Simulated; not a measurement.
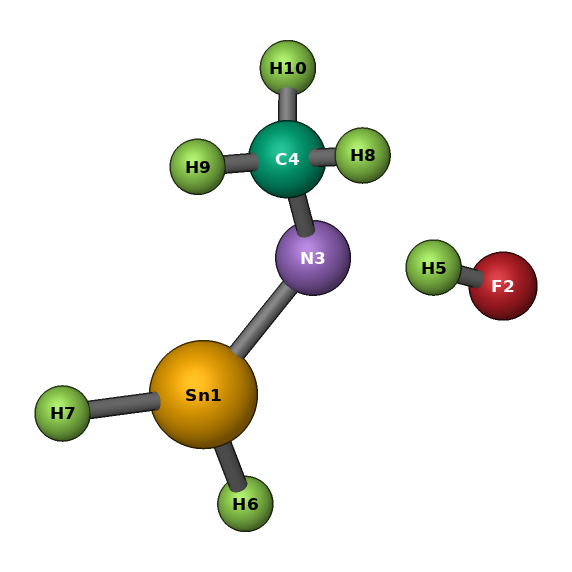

The questions are on Mulliken charges. Computed geometry: PBE0-D4/def2-TZVP optimisation. Properties computed with RKS PBE0-D4/def2-TZVP, core potentials on Sn.

List the Mulliken charges.

| atom | value (e) |
| --- | --- |
| Sn1 | 0.55 |
| F2 | −0.49 |
| N3 | −0.59 |
| C4 | −0.26 |
| H5 | 0.40 |
| H6 | 0.02 |
| H7 | −0.01 |
| H8 | 0.14 |
| H9 | 0.10 |
| H10 | 0.14 |

Mulliken values depend strongly on the basis set and can even reverse the polarity of a bond.

Run time: the PBE0-D4/def2-TZVP run behind this (10 atoms in its input) needed 40 s on 4 threads of Arm Neoverse V2. The host was shared with other jobs. The program was a development build.
